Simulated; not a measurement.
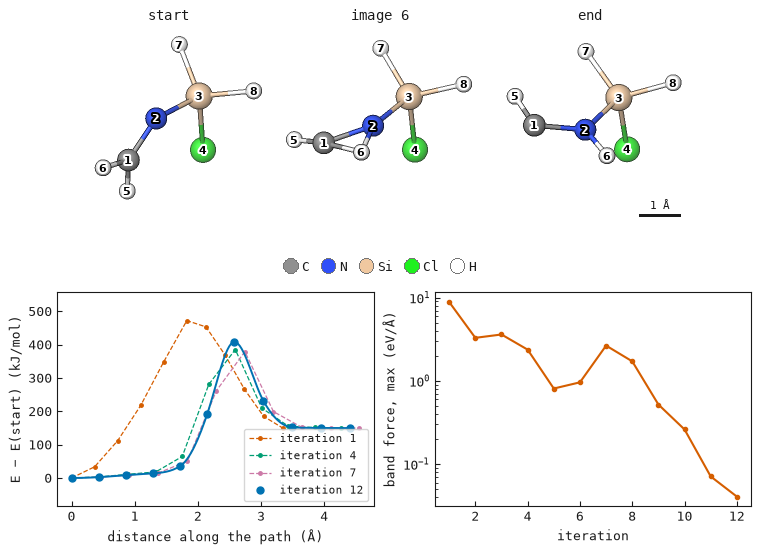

A search for the minimum-energy path of CH4ClNSi by the nudged elastic band. Images are numbered from 0 (start) to 10 (end). The plot follows the band through its iterations. Style: ball-and-stick. Shown from a free direction.

Theory: RHF/def2-SVP. Run with 9 movable images; climbing image; force threshold 0.05 eV/Å; iteration limit 60; starting path through a guess of the saddle point.

Did the band converge, and can the barrier be trusted?

Answer. The run is converged, with reservations. The band converged in 12 iterations. The largest component of the band force went from 8.9 to 0.041 eV/Å. The climbing image converged on the top of the path. Its vibrational analysis gives 2 imaginary modes over 30i cm⁻¹, so it isn't confirmed as a transition state. The first iteration put the highest image at 472.1 kJ/mol. The energy climbs by 408.0 kJ/mol to image 6 and then falls by 258.4 kJ/mol, so the end point sits at +149.6 kJ/mol.

The run took about 2.4 core-minutes on a shared host.
